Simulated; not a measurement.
**Ta2NbO2: further runs on a relaxed guess**

The task, for Ta2NbO2: see whether it has a gap, which orbitals make up the states near it and how charge is shared.

Computed with an electronic-structure code (DFT PBE, scalar-relativistic, plane waves, PAW, unless a step's input says otherwise).

1 further run of the same task is left out (set aside as unsound or not needed).

## 1. The system as given

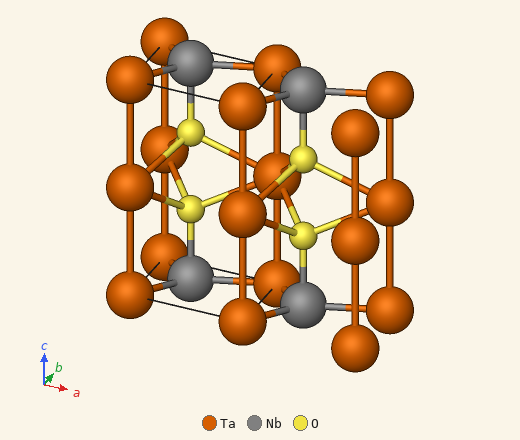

Start, viewed slightly off an axis; tantalum orange, niobium grey, oxygen yellow. 2×1×1 cells are drawn. Atoms on the faces are drawn again on the opposite ones.

Structure file:

```cif
data_structure
_symmetry_space_group_name_H-M 'P-6m2'
_symmetry_Int_Tables_number 187
_cell_length_a 4.2286
_cell_length_b 4.2286
_cell_length_c 6.1111
_cell_angle_alpha 90.000
_cell_angle_beta 90.000
_cell_angle_gamma 120.000
_cell_volume 94.63
loop_
_atom_site_label
_atom_site_type_symbol
_atom_site_symmetry_multiplicity
_atom_site_Wyckoff_symbol
_atom_site_fract_x
_atom_site_fract_y
_atom_site_fract_z
_atom_site_occupancy
Ta1 Ta 1 b 0.00000 0.00000 0.50000 1
Ta2 Ta 1 a 0.00000 0.00000 0.00000 1
Nb1 Nb 1 c 0.33333 0.66667 0.00000 1
O1 O 2 h 0.33333 0.66667 0.32181 1
```

It is the end of an earlier relaxation with the same method, from a generated guess; it is a trial structure. At a tolerance of 0.05 Å it has space group P-6m2 (No. 187); it has 18.93 Å³/atom, an uncorrected energy of +0.91 eV/atom over the elements.

## 2. Electronic structure at the relaxed geometry

The input, input.yaml:

```yaml
crystal:
  lattice:
    - [4.2285728688, 0.0, 0.0]
    - [-2.1142864344, 3.6620515261, 0.0]
    - [0.0, 0.0, 6.1111153519]
  atoms:
    - { symbol: Ta, position: [0.0, 0.0, 0.5], spin: 0.26 }
    - { symbol: Ta, position: [0.0, 0.0, 0.0] }
    - { symbol: Nb, position: [0.3333333333, 0.6666666667, 0.0] }
    - { symbol: O, position: [0.3333333333, 0.6666666667, 0.3218146075] }
    - { symbol: O, position: [0.3333333333, 0.6666666667, 0.6781853925] }
basis:
  ecutwfc: 420
kpoints:
  mp_grid: { grid: [12, 12, 6] }
  band_path:
    path:
      - [[0.0, 0.0, 0.0], [0.5, 0.0, 0.0], [0.33333333, 0.33333333, 0.0], [0.0, 0.0, 0.0], [0.0, 0.0, 0.5], [0.5, 0.0, 0.5], [0.33333333, 0.33333333, 0.5], [0.0, 0.0, 0.5]]
      - [[0.5, 0.0, 0.5], [0.5, 0.0, 0.0]]
      - [[0.33333333, 0.33333333, 0.5], [0.33333333, 0.33333333, 0.0]]
    npoints: 14
hamiltonian:
  xc: pbe
scf:
  occupations: { method: gaussian, width: 0.1 }
  n_extra_bands: 12
output:
  forces: true
  stress: true
  eigenvalues: true
  populations: true
  dos: { projected: true, de: 0.02, nscf_kmesh: { grid: [15, 15, 8] } }
  bader: true
  write_density: true
  write_potential: true
  elf: true
  volumetric_format: npy
magnetization:
  spin_polarized: true
checkpoint:
  read: start.run
  write: ck
  compress: false
  write_wavefunctions: false
  write_every: 100000
```

On the command line:

```console
dft run input.yaml --threads 1 --pin off --max-ram 2560MiB --backend cpu --events-out ev --progress --plain --runs-dir out
```

What it wrote:

```text
Warning: checkpoint.read: spin seed differs: saved 9a8db5753351…, current 1250d559eb86…; the loaded state replaces the seed-built initial guess (but the starting_ns of a DFT+U solve that opens without the state's occupation matrices), so the run may converge into the producing seed's basin, or, where the symmetry group that follows from this deck's starting moments and starting_ns does not hold the saved magnetisation, lose that magnetisation at its first build. Where atoms have moved since the state was saved, this difference can also decide whether moments are moved with them. A self-consistent run of this deck without the state starts from its starting moments and, under a DFT+U term, its starting_ns
Warning: RAYON_NUM_THREADS=1 ignored (pool sized by the plan → 1); use --threads N
scf.n_extra_bands = 12 over 26 filled bands (N_el = 51.0): the run solves 38 bands
Engine: dft, x86_64-unknown-linux-gnu
Pseudopotentials: kind: paw
Pseudopotential: Ta, paw, valence charge 13, recommended cutoff 420 eV (normal), Ta.paw
Pseudopotential: Nb, paw, valence charge 13, recommended cutoff 420 eV (normal), Nb.paw
Pseudopotential: O, paw, valence charge 6, recommended cutoff 420 eV (normal), O.paw
Functional definition: PBE
  parameter kappa = 0.804
  parameter beta = 0.06672455060314922
  exchange = pbe_x(kappa = kappa, mu = beta*pi^2/3)
  correlation = pbe_c(beta = beta)
Crystal: 5 atoms, lattice volume = 94.632 Å³
Basis set: ecut = 420 eV, 1875 PW (Γ), exchange–correlation on 60×60×90 points (8 copies of the dense FFT grid, shifted against one another)
Bands: 38, of which v1, the nominal top of the filled ones, is band 26 counted from 1 (25 counted from 0)
Symmetry: 12 space group operations
Space group: P-6m2 (ITA 187), of the structure as read, at distance tolerance 4.6e-5 Å
Magnetic group: BNS 187.209 (UNI 1439), of the structure as read, at distance tolerance 4.6e-5 Å
k-points: 76 of 864 (time reversal used)
Non-local potential: Ta, projectors of the file, l = 0: 3, l = 1: 2, l = 2: 2, l = 3: 1
Non-local potential: Nb, projectors of the file, l = 0: 3, l = 1: 2, l = 2: 2, l = 3: 1
Non-local potential: O, projectors of the file, l = 0: 2, l = 1: 2, l = 2: 1
PAW form: soft (Blöchl's): semilocal exchange-correlation on the pseudo side does not see the compensation charge
PAW one-centre angular grid: Ta, 590 points (default); XC on 64 Gauss nodes
PAW one-centre angular grid: Nb, 590 points (default); XC on 64 Gauss nodes
PAW one-centre angular grid: O, 110 points (default); XC on 64 Gauss nodes
Initial density: read from a saved state, or passed on in memory by an earlier SCF of this step, an earlier step, the calling program or the single point that the run made first
Stability of the state it starts from, as read at its close in the collinear treatment: not read negative (Ritz values of 1 − χ₀K, real part plus size of imaginary part, from 1.0 to 1.1, by its mixing steps under the symmetry group of the SCF that read it); its run was given moments
Starting moments: Σ|m| = 0.26 μB on 1 of 5 sites; this step starts from the density that it was given
Initial wavefunctions: pseudopotential atomic-orbital guess
Functional: x = pbe(κ = 0.804, μ = 0.2195149727645171), c = pbe(β = 0.06672455060314922)
iter 1 solved again at ethr=2.08e-7 eV; its pass at ethr=3.10e-3 eV (dr2=1.06e-4 eV) is discarded
SCF iter   1: F=—  HF=-25542.190606 eV  |F-HF|=—  |Δ(HF+E_count)|=         —  Δρ=6.35e-7 (↑6.12e-7 ↓6.35e-7)  dr2=1.26e-9  dr2_m=1.63e-12  M=0.300 μB ∫|m|=0.529 μB  β_m=0.30  ethr=2.08e-7  ⟨swp⟩=2.4  Hψ=36422  notcnv=0
eigensolver tolerance schedule: the retry pair's looser diagonalisation over-reported the residual by 84334.69 of it (diagonalisation noise at an unbounded share of the residual, at the tolerance the schedule requests for it); recorded, not acted on — ethr = c·dr2/N_el stays at c = 1.0e-1
preconditioner: auto → Kerker (q_TF=auto, 2.461 Å⁻¹)  [metal: Δε(μ)=0.003 eV  Ē_g=8.006 eV  σ=0.100 eV  W_gap=0.02  n_scr=22 (ndim 8)  ℏωp=19.8 eV  f_vac=0.006  D(μ)=4.62/eV (n_scr^D=40)]
spin=Collinear: Kerker preconditioning applied to the charge; magnetization (m = ρ↑ − ρ↓) channel mixes plain (no charge-response kernel on spin).
SCF iter   2: F=—  HF=-25542.190608 eV  |F-HF|=—  |Δ(HF+E_count)|=   2.45e-6  Δρ=1.75e-7 (↑1.75e-7 ↓1.74e-7)  dr2=1.38e-10  dr2_m=1.02e-12  M=0.300 μB ∫|m|=0.529 μB  β_m=0.27  ethr=2.47e-12  ⟨swp⟩=10.7  Hψ=33449  notcnv=0
SCF iter   3: F=-25542.190608 eV  HF=-25542.190608 eV  |F-HF|=4.00e-11  |Δ(HF+E_count)|=  7.28e-12  Δρ=1.34e-7 (↑1.30e-7 ↓1.34e-7)  dr2=5.87e-11  dr2_m=8.27e-13  M=0.300 μB ∫|m|=0.529 μB  ethr=1.00e-12  ⟨swp⟩=4.0  Hψ=20195  notcnv=0
SCF 1 converged in 3 iterations: F = -25542.190608 eV  dr2 = 5.87e-11
NSCF: frozen V_eff on 129 k-points
NSCF: frozen V_eff on 135 k-points
SCF converged after 3 iterations
Magnetization: 0.2998 μB (25.6499 up, 25.3501 down)
Absolute magnetization: 0.5294 μB (∫|ρ↑−ρ↓|, with the PAW one-centre terms)
Spin contamination: 0.0605 ħ² per cell (⟨S²⟩ above its minimum at these occupations)
Per-site moments (μB) at R_I (Å): [(0.23747462305077927, 1.102695475015969), (-0.045304638776573314, 1.0070641696822356), (0.0015673825644416074, 0.8112415526980556), (-0.013355905769152047, 0.8112415526980556), (-0.013355905769151917, 0.8112415526980558)]
Free energy (F): -25542.190608 eV
Harris-Foulkes:  -25542.190608 eV  (|F-HF|=4.00e-11)
Internal energy: -25542.167504 eV  (E = F + TS)
E sigma→0 (E₀):  -25542.179056 eV
Entropy (-TS):   -0.023105 eV (-4.621 meV/atom)
Fermi energy:    11.067857 eV
--- Per-component energies (eV) ---
  E_band       = -558.304675
  E_kinetic    = 1470.303770
  E_local      = -3675.041108  (includes V_loc(G=0)·N_el)
  E_nonlocal   = 248.634629
  E_hartree    = 1300.447842
  E_xc         = -753.507828
  E_vxc        = -800.650357  (∫ρ·V_xc dr)
  E_paw        = -20180.947853  (= ΣΔE_a)
  E_vpaw       = -402.452225  (= ΣTr[D̂ρ^β])
  E_aug_tail   = 0.004948  (compensation charges beyond the density's cutoff)
  E_ewald      = -3952.061904
  E_smearing   = -0.023105  (= −TS)
  E_closure    = 0.000000  (closes the sum)
  Σ components = -25542.190608   (vs F -25542.190608, Δ=0.00e0)
--- Forces (eV/Å), atoms counted from 1 ---
  atom   1  Ta     0.00000000     0.00000000     0.00000000
  atom   2  Ta     0.00000000     0.00000000     0.00000000
  atom   3  Nb     0.00000000    -0.00000000     0.00000000
  atom   4  O      0.00000000     0.00000000    -0.00247808
  atom   5  O      0.00000000     0.00000000     0.00247808
  max |Σ_I F_I| component: 5.81e-16 eV/Å
--- Stress (GPa, compression-positive) ---
       -0.045632       0.000000       0.000000
        0.000000      -0.045632       0.000000
        0.000000       0.000000       0.034541
  P = ⅓ Tr σ = -0.0189 GPa (-0.189 kbar)
--- Band table (eV; the first three rows and the last of 152) ---
  k-point 0 ↑: bands = ["-58.7279", "-56.0736", "-43.0350", "-25.2260", "-25.2260", "-24.8350", "-22.9725", "-22.9725", "-22.7880", "-19.6355", "-18.9847", "-18.9847", "-7.9235", "-6.1429", "4.6306", "6.4198", "6.4198", "6.6416", "6.6920", "6.6920", "9.0364", "9.9168", "10.8983", "11.2000", "11.2000", "11.5220", "11.5220", "12.1147", "12.1147", "12.2453", "12.2453", "12.7997", "12.7997", "12.9771", "15.4125", "15.4125", "17.1478", "19.1021"]
  k-point 1 ↑: bands = ["-58.7279", "-56.0736", "-43.0350", "-25.2260", "-25.2260", "-24.8305", "-22.9725", "-22.9725", "-22.7942", "-19.6362", "-18.9847", "-18.9847", "-7.8256", "-6.2856", "4.9131", "6.2005", "6.2005", "6.7555", "6.9862", "6.9862", "9.0568", "9.4926", "10.9146", "11.1347", "11.1347", "11.3893", "11.3893", "11.9584", "11.9584", "12.5662", "12.5662", "12.6634", "12.8068", "12.8068", "15.1896", "15.1896", "17.3814", "19.1336"]
  k-point 2 ↑: bands = ["-58.7279", "-56.0736", "-43.0350", "-25.2259", "-25.2259", "-24.8215", "-22.9727", "-22.9727", "-22.8067", "-19.6375", "-18.9847", "-18.9847", "-7.5516", "-6.6464", "5.6506", "5.9991", "5.9991", "7.0063", "7.3576", "7.3576", "8.4115", "9.2775", "10.8644", "10.8644", "10.9277", "11.1623", "11.1623", "11.9354", "12.2093", "12.2093", "12.7386", "12.7386", "12.8270", "12.8270", "14.7676", "14.7676", "18.0441", "19.1715"]
  k-point 75 ↓: bands = ["-58.5952", "-56.0974", "-43.0545", "-25.0127", "-25.0091", "-24.7115", "-23.1324", "-22.8374", "-22.7343", "-19.6729", "-19.2644", "-18.7819", "-7.1677", "-7.0115", "5.4874", "5.6419", "6.6143", "6.7501", "7.0984", "7.7058", "8.0782", "10.2989", "10.6346", "10.6575", "10.8254", "11.0835", "11.6325", "11.6537", "11.8265", "12.4534", "12.6873", "12.9153", "14.4441", "14.9931", "15.0772", "15.1230", "15.7307", "17.5460"]
--- Löwdin populations: 5 sites ---
  site symbol       q [e]    m [muB]
     0     Ta     12.1094     0.4056
     1     Ta     12.6997    -0.0916
     2     Nb     12.7816     0.0014
     3      O      6.6002    -0.0150
     4      O      6.6002    -0.0150
  spilling = 0.004095 (of n_electrons = 51.000000)
--- Bader charges: 5 sites ---
  site symbol  charge [e]  shift [e]    m [muB]
     0     Ta      1.2349     0.0001     0.3702
     1     Ta      0.2280     0.0025    -0.0775
     2     Nb      0.8694     0.0039    -0.0046
     3      O     -1.1661     0.0007     0.0058
     4      O     -1.1661     0.0007     0.0058
  estimated error of the sums over rays = 5.6e-4 e
```

It took 3.2 min on 1 thread of Intel Xeon Platinum 8223CL at 3.00GHz (Skylake/Cascade Lake), shared host; peak memory 0.74 GiB.

start.run is the saved state of the run that this one goes on from.

Site by site:

```
atom  moment in the atom's sphere (μB)  Löwdin electrons  Bader charge (e)  Bader volume (Å³)
 Ta1                              0.24             12.11             +1.23               25.1
 Ta2                             -0.05             12.70             +0.23               23.6
 Nb3                              0.00             12.78             +0.87               17.1
  O4                             -0.01              6.60             -1.17               14.4
  O5                             -0.01              6.60             -1.17               14.4
```

The Löwdin counts miss 0.21 of the 51 electrons, which the atomic orbitals do not span, so they are no charges.

From bands.tsv, the levels nearest the Fermi level at the path's corners, in eV from the Fermi level:

| point | band 24 dn | band 25 up | band 25 dn | band 26 up | band 26 dn | band 27 up | band 27 dn | band 28 up |
| --- | --- | --- | --- | --- | --- | --- | --- | --- |
| Γ | 0.17 | 0.13 | 0.21 | 0.45 | 0.45 | 0.45 | 0.45 | 1.05 |
| M | -0.54 | -0.46 | -0.41 | -0.07 | 0.28 | 0.51 | 0.46 | 0.79 |
| K | -0.48 | -0.52 | -0.20 | -0.18 | -0.11 | 0.25 | 0.21 | 0.95 |
| Γ | 0.17 | 0.13 | 0.21 | 0.45 | 0.45 | 0.45 | 0.45 | 1.05 |
| A | -0.31 | 0.06 | 0.04 | 0.06 | 0.10 | 0.07 | 0.10 | 0.27 |
| L | -0.57 | -0.21 | -0.17 | -0.17 | -0.14 | 0.07 | 0.35 | 0.31 |
| H | -0.41 | -0.25 | -0.24 | -0.12 | 0.02 | 0.44 | 0.56 | 0.63 |
| A | -0.31 | 0.06 | 0.04 | 0.06 | 0.10 | 0.07 | 0.10 | 0.27 |
| L | -0.57 | -0.21 | -0.17 | -0.17 | -0.14 | 0.07 | 0.35 | 0.31 |
| M | -0.54 | -0.46 | -0.41 | -0.07 | 0.28 | 0.51 | 0.46 | 0.79 |
| H | -0.41 | -0.25 | -0.24 | -0.12 | 0.02 | 0.44 | 0.56 | 0.63 |
| K | -0.48 | -0.52 | -0.20 | -0.18 | -0.11 | 0.25 | 0.21 | 0.95 |

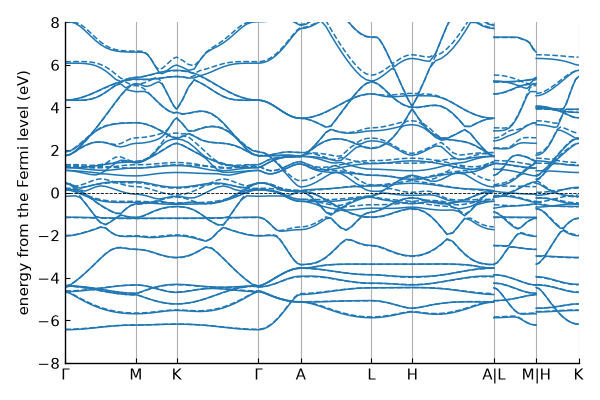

Bands along the path. Spin down is dashed. Deeper bands lie below the window drawn.

States per cell in windows of 1 eV, from dos.tsv and pdos.tsv (zero at the Fermi level):

| from | to | total | Ta 6s | Ta 5d | Nb 4d | O 2p |
| --- | --- | --- | --- | --- | --- | --- |
| -6 | -5 | 4.01 | 0.40 | 0.40 | 0.48 | 2.64 |
| -5 | -4 | 4.56 | 0.18 | 0.54 | 0.44 | 3.25 |
| -4 | -3 | 1.57 | 0.10 | 0.21 | 0.16 | 0.97 |
| -3 | -2 | 2.76 | 0.19 | 0.80 | 0.80 | 0.76 |
| -2 | -1 | 3.31 | 0.29 | 1.27 | 0.58 | 0.92 |
| -1 | 0 | 6.17 | 0.23 | 3.86 | 1.39 | 0.36 |
| 0 | 1 | 4.80 | 0.18 | 3.40 | 0.49 | 0.53 |
| 1 | 2 | 6.45 | 0.36 | 4.28 | 0.65 | 0.84 |
| 2 | 3 | 4.13 | 0.62 | 1.58 | 0.99 | 0.32 |
| 3 | 4 | 2.08 | 0.24 | 0.74 | 0.69 | 0.12 |
| 4 | 5 | 3.01 | 0.18 | 1.10 | 0.99 | 0.08 |

The solved bands begin to run out at 5.6 eV, so nothing above is shown.

Below -6 eV lie 29 or so more states.

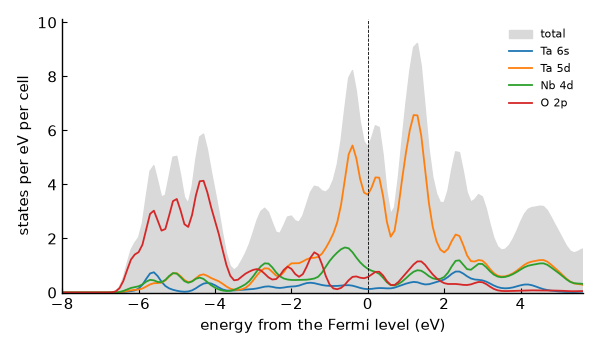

Total and projected density of states, smoothed over about 0.40 eV.

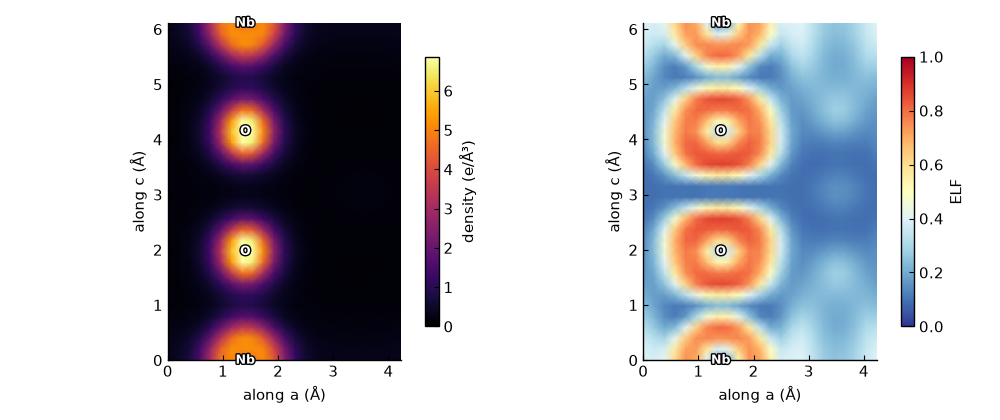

Density (left) and ELF (right) in a lattice plane of the grid's cell (edges 4.23 and 6.11 Å, at 0.667 of the third edge), which holds Nb and O. Only atoms in the plane are labelled. Both are smooth fields of the valence electrons: close to the nuclei they are not physical.

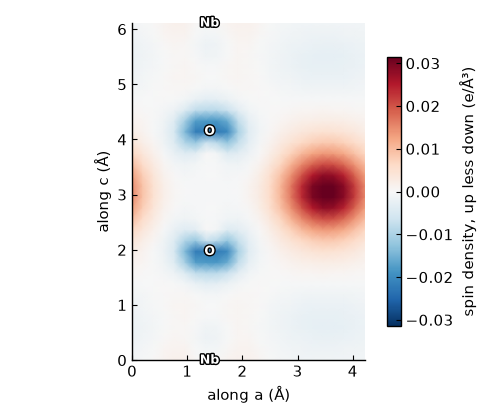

Spin density in a lattice plane of the grid's cell (edges 4.23 and 6.11 Å, at 0.667 of the third edge), which holds Nb and O.

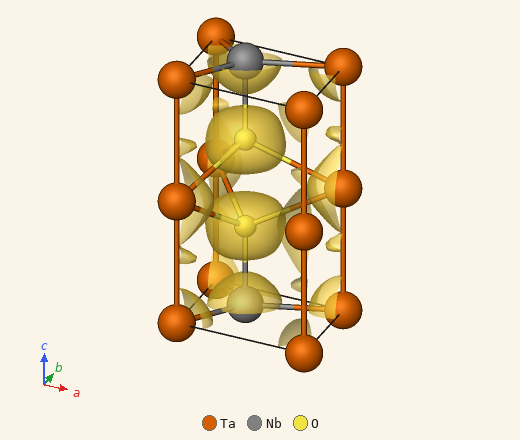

Surface of ELF = 0.52, drawn in one cell.

The highest ELF values outside the cores: 0.87 in the shell around O, 0.6 Å from O; 0.58 on the Ta–Ta line, 1.3 Å from Ta.

## 3. What came out

| quantity | value |
| --- | --- |
| gap | none (metal) |
| states at the Fermi level | 4.75 per eV per cell |
| Bader charges | Ta +0.23 to +1.23, Nb +0.87, O -1.17 e |

What this shows: It comes out metallic. Of the projected weight within 0.25 eV of the Fermi level, the largest part is Ta 5d (68 %) and Nb 4d (17 %). Bader charges reach 1.2 e, so charge transfer in this metal is strong. Spin-orbit coupling is left out, which matters for the bands of Ta. Other magnetic orders were not searched.
